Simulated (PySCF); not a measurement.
## Electronic structure of C5H7ClN2Si (SMILES C=Cc1c(Cl)ncn1[SiH3]) in real space

```tsv
atom	x (Å)	y (Å)	z (Å)
C	2.2667	-1.4584	-0.0192
C	0.9876	-1.1005	-0.0826
C	0.4696	0.2211	0.1455
C	1.0615	1.4083	0.5297
Cl	2.6882	1.7229	0.8936
N	0.1440	2.4047	0.6083
C	-0.9839	1.8493	0.2811
N	-0.8723	0.5273	-0.0118
Si	-2.1871	-0.5402	-0.4873
H	3.0468	-0.7587	0.2187
H	2.5657	-2.4745	-0.2081
H	0.2332	-1.8394	-0.3271
H	-1.9178	2.3713	0.2408
H	-2.3216	-1.5615	0.5497
H	-1.8423	-1.1051	-1.7899
H	-3.3459	0.3424	-0.5526
```

Geometry: GFN2-xTB.

Method: PBE0/pcSseg-1, SCF density, gas phase, non-relativistic (PySCF).

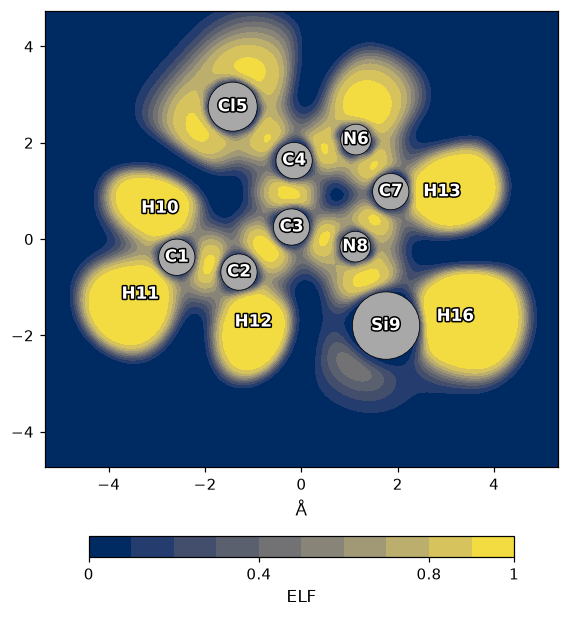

Figure 1. ELF on the plane of atoms C4, N6 and C7. Grey discs cover the atomic cores.

**What do the fields say about this system?**

Atoms in the plane: C, Cl, N, Si and H.
C–N (1.30 Å): the ELF peaks at about 0.90 between the atoms: localised, covalent bonding.
C–C (1.33 Å): the ELF peaks at about 0.95 between the atoms; a multiple bond.
C–Cl (1.70 Å): the ELF peaks at about 0.90 between the atoms; localised, covalent bonding.
Si–N (1.76 Å): the ELF peaks at about 0.95 between the atoms; a polar covalent bond.
C–H (1.07 Å): the ELF climbs to about 1 towards the hydrogen, as it does in any bond to H (a covalent bond by its length).
The ELF also peaks beside Cl5 and N6, away from the bonds: lone-pair regions.

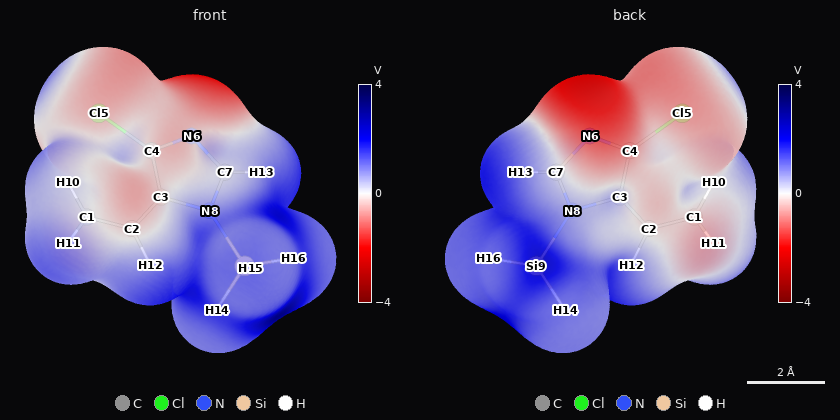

Figure 2. The electrostatic potential painted on the density surface at 0.004 e/bohr³, seen from the front and from behind; the colour scale runs from red (negative) to blue (positive).

**Describe the electrostatic potential map.**

The most negative region (about −2.3 V) lies over N6, the most positive (about +3.1 V) over Si9. Cl5 shows a σ-hole: about +0.8 V at the tip opposite its bond, against about −0.4 V on its flanks. N6 is a likely acceptor of a hydrogen bond.

The PBE0/pcSseg-1 NMR shielding run behind this (16 atoms in its input) took 79 s of wall time on one thread of Arm Neoverse N1, with a peak memory of 0.9 GiB. The host was shared with other jobs.
